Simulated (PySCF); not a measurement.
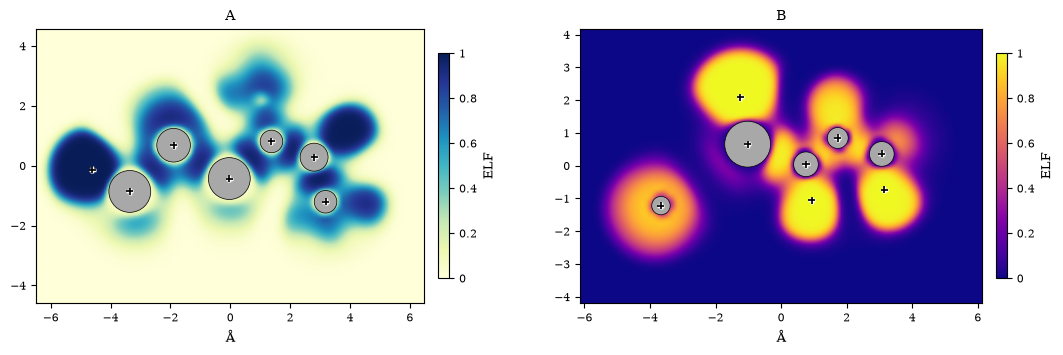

The ELF of 2 systems, each on a plane through atoms (crosses mark nuclei in the plane; grey discs cover the cores).

Theory: PySCF 2.14.0, PBE0/pcSseg-1, SCF density, gas phase, non-relativistic.

System 1: C$_{3}$H$_{13}$BSSi$_{3}$ (SMILES CB[C@]1([SiH2]S[SiH3])C[SiH2]1), the plane of atoms C3, Si4 and S5. Geometry: GFN2-xTB.

```xyz
21

C    -2.5263    1.3393    0.9516
B    -2.2777    0.0990    0.0066
C    -0.8825   -0.4951   -0.1857
Si    0.6024    0.6041    0.1463
S     2.3775   -0.4753   -0.4780
Si    3.9306    0.9306   -0.1023
C    -0.6885   -1.6530   -1.1948
Si   -0.8071   -2.3033    0.5458
H    -2.6150    2.2387    0.3413
H    -3.4586    1.2617    1.5087
H    -1.7234    1.5206    1.6619
H    -3.1947   -0.3655   -0.5660
H     0.8348    0.9256    1.5580
H     0.5877    1.8454   -0.6339
H     3.8755    1.3289    1.2998
H     5.1367    0.1903   -0.4256
H     3.7367    2.0909   -0.9642
H     0.2676   -1.6750   -1.7006
H    -1.5124   -1.7991   -1.8814
H     0.3857   -2.6943    1.2738
H    -2.0577   -2.8976    0.9930
```

System 2: C$_{2}$H$_{9}$NO$_{3}$Si$_{3}$ (SMILES C/N=C/[SiH]1O[SiH2]O[SiH2]O1), the plane of atoms N2, C1 and H11. Geometry: GFN2-xTB.

```xyz
18

C    -3.7934   -0.2701    0.0293
N    -2.5435   -0.1509   -0.6528
C    -1.4647   -0.1144   -0.0082
Si    0.1957    0.0363   -0.8814
O     0.9102    1.4012   -0.3485
Si    2.3674    1.6496    0.3279
O     3.0869    0.2130    0.5728
Si    2.5831   -1.2997    0.2587
O     1.1039   -1.2337   -0.4124
H    -4.2955   -1.1650   -0.3411
H    -3.6987   -0.3250    1.1235
H    -4.4097    0.5882   -0.2416
H    -1.4736   -0.1749    1.0978
H     0.2066    0.0726   -2.3323
H     2.1186    2.2352    1.6351
H     3.1839    2.3649   -0.6380
H     2.4237   -1.9759    1.5362
H     3.4904   -1.8449   -0.7367
```

Match each panel to its system.

Answer. Panel A is system 1, C$_{3}$H$_{13}$BSSi$_{3}$: the plane holds C, B, Si, S and H. C–B (1.53 Å): the ELF peaks at about 0.95 between the atoms (localised, covalent bonding). Panel B is system 2, C$_{2}$H$_{9}$NO$_{3}$Si$_{3}$: the plane holds C, N, Si, O and H. C–N (1.26 Å): the ELF peaks at about 0.90 between the atoms: a short, multiple covalent bond.

Time and hardware: of two timed runs behind this (PBE0/pcSseg-1 NMR shielding; inputs of 18 to 21 atoms), the shorter took 43 s of wall time and the longer 49 s, on one thread of Arm Neoverse V2. The hosts were shared, so the times are rough.
